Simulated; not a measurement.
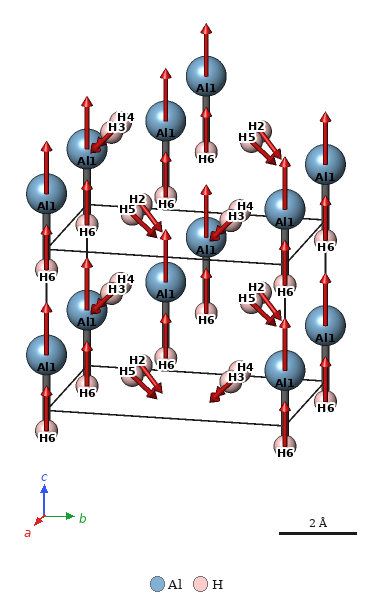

This is a relaxation of solid AlH5 (a generated structure, set up in Amm2) (coarse preliminary run). The starting structure is drawn; red arrows show the displacements (the part carried along by the change of the cell is left out), magnified 2 times.

A ball-and-stick model of the conventional cell (2 times the calculation's cell), repeated 1 × 1 × 2 with one cell outlined, seen slightly off an axis. Lengths and directions refer to the drawn axes.

These are results of DFT PBE, scalar-relativistic, plane waves, PAW, not measurements.

Input
```yaml
crystal:
  lattice:
    - [4.49194061, 0.0, 0.0]
    - [0.0, 3.20618503, 2.18600358]
    - [0.0, -3.20618503, 2.18600358]
  atoms:
    - { symbol: Al, position: [0.0, 0.34472488, 0.34472488] }
    - { symbol: H, position: [0.38906764, 0.43102544, 0.84441079] }
    - { symbol: H, position: [0.61093236, 0.84441079, 0.43102544] }
    - { symbol: H, position: [0.38906764, 0.84441079, 0.43102544] }
    - { symbol: H, position: [0.61093236, 0.43102544, 0.84441079] }
    - { symbol: H, position: [0.0, 0.87325534, 0.87325534] }
basis:
  ecutwfc: 420
kpoints:
  mp_grid: { grid: [4, 6, 6] }
hamiltonian:
  xc: pbe
scf:
  occupations: { method: gaussian, width: 0.1 }
  lower_state_search: "off"
output:
  forces: true
  stress: true
  eigenvalues: true
relax:
  adjacent_minimum: "off"
  f_tol: 0.04
  max_steps: 70
  cell: { stress_tol: 0.4 }
```

Command:
```bash
dft run input.yaml --threads 1 --pin off --max-ram 2560MiB --backend cpu --events-out ev --progress --plain --runs-dir out
```

What happened in the run?

The largest move relative to the cell is that of Al1, 0.72 Å along +c. Largest moves by element: Al 0.72 Å, H 0.62 Å. The volume changes by −12.2 %, with a 4.492 → 4.622 Å (+2.9 %), b 6.412 → 6.528 Å (+1.8 %), c 4.372 → 3.665 Å (−16.2 %). Near-neighbour distances that change, for instance: Al1–H6 2.311 → 1.837 Å, Al1–H6 (another image) 2.061 → 1.829 Å, H2–H5 0.997 → 0.809 Å. New near contacts form: Al1–H6 (2.31 → 1.84 Å). The space group, which depends on the tolerance, stays Amm2 (No. 38). The energy falls by 229 meV per atom in 10 accepted moves (11 points after the start). Largest force component: 2.9 eV/Å at the start, 0.026 eV/Å at the end. The pressure goes from −9.01 to 0.02 GPa. At 1 point the geometry stayed and the basis and grid were re-selected for the new cell (energy shift of 0.4 meV per atom at most each time).

Cost: the PBE cell relaxation behind this (6 atoms in its input) took 42 s of wall time on one thread of Intel Xeon at 2.7 GHz, with a peak memory of 0.36 GiB. The host was shared, and the program was a development build.
